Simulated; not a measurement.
# Neighbours in HgO, shell by shell

HgO, tetragonal, space group I4/mmm (No. 139), a = 3.373 Å and c = 4.969 Å. This is the relaxed structure, by PBEsol.

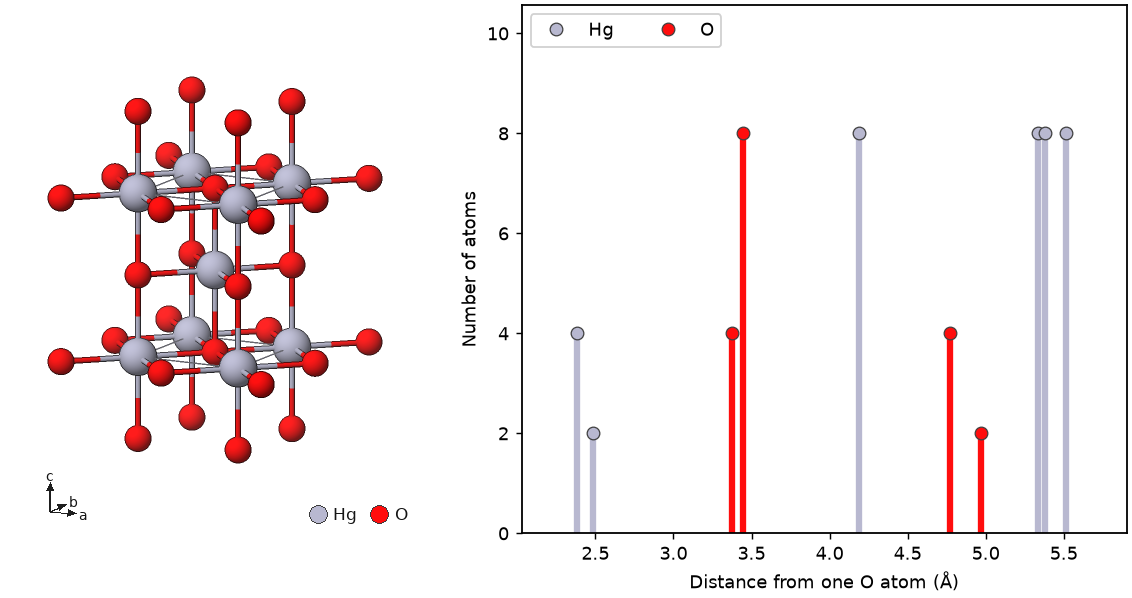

Counting outward from one O, the atoms come in shells: 4 Hg at 2.39 Å, 2 Hg at 2.48 Å, 4 O at 3.37 Å and 8 O at 3.44 Å. These are the distances at which a pair distribution function of the crystal peaks. The nearest other O atoms lie 3.37 Å away, 1.41 times as far as the first shell.

| distance (Å) | element | atoms |
| --- | --- | --- |
| 2.385 | Hg | 4 |
| 2.484 | Hg | 2 |
| 3.373 | O | 4 |
| 3.444 | O | 8 |
| 4.189 | Hg | 8 |
| 4.770 | O | 4 |
| 4.969 | O | 2 |
| 5.333 | Hg | 8 |
| 5.379 | Hg | 8 |
| 5.512 | Hg | 8 |

This arrangement was built for the calculation; it isn't taken from a measured crystal.

The run (cell relaxation, PBEsol, HgO, 4 atoms, k-mesh 10×10×14, cutoff 420 eV) took 3 min on 4 threads of Arm Neoverse V1, shared host.
